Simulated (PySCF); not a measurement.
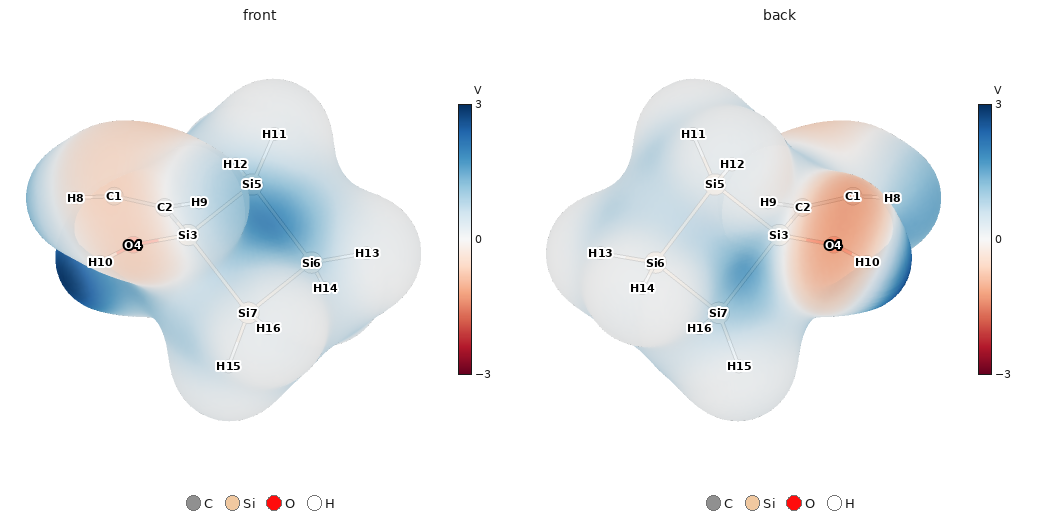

C2H9OSi4 (SMILES [H]/[C]=C\[Si]1(O)[SiH2][SiH2][SiH2]1) (doublet). The electrostatic potential painted on the density surface at 0.002 e/bohr³, seen from the front and from behind; red is negative and blue positive.

Geometry: GFN2-xTB.

Method: UKS B3LYP, pcH-1 on C H O Si, non-relativistic, mean-field spin-orbit, GIAO in PySCF.

| atom | x (Å) | y (Å) | z (Å) |
| --- | --- | --- | --- |
| C | 3.4611 | 0.0610 | -0.2275 |
| C | 2.2962 | 0.6000 | -0.1759 |
| Si | 0.6197 | -0.3839 | -0.0361 |
| O | 0.9248 | -1.9955 | -0.0781 |
| Si | -0.8252 | -0.0406 | 1.7941 |
| Si | -2.4923 | 0.6186 | 0.2622 |
| Si | -1.0443 | 0.3126 | -1.5723 |
| H | 3.8196 | -0.9468 | -0.2037 |
| H | 2.1512 | 1.6701 | -0.2072 |
| H | 1.5404 | -2.3864 | -0.6920 |
| H | -0.3899 | 1.0037 | 2.7359 |
| H | -1.1433 | -1.1671 | 2.6807 |
| H | -3.0181 | 1.9796 | 0.4372 |
| H | -3.7115 | -0.2020 | 0.2399 |
| H | -1.4743 | -0.6310 | -2.6158 |
| H | -0.7217 | 1.5166 | -2.3528 |

### Which sites attract a positive test charge, and which a negative one?

A positive charge is drawn to the negative regions and a negative charge to the positive ones. The most negative region (about −1.2 V) lies over O4, the most positive (about +2.8 V) over H10. O4 is a likely acceptor of a hydrogen bond.

The PySCF run behind this (16 atoms in its input) took 2.4 min (wall time) on one thread of Arm Neoverse V2, with a peak memory of 1.2 GiB. The host was shared with other jobs.
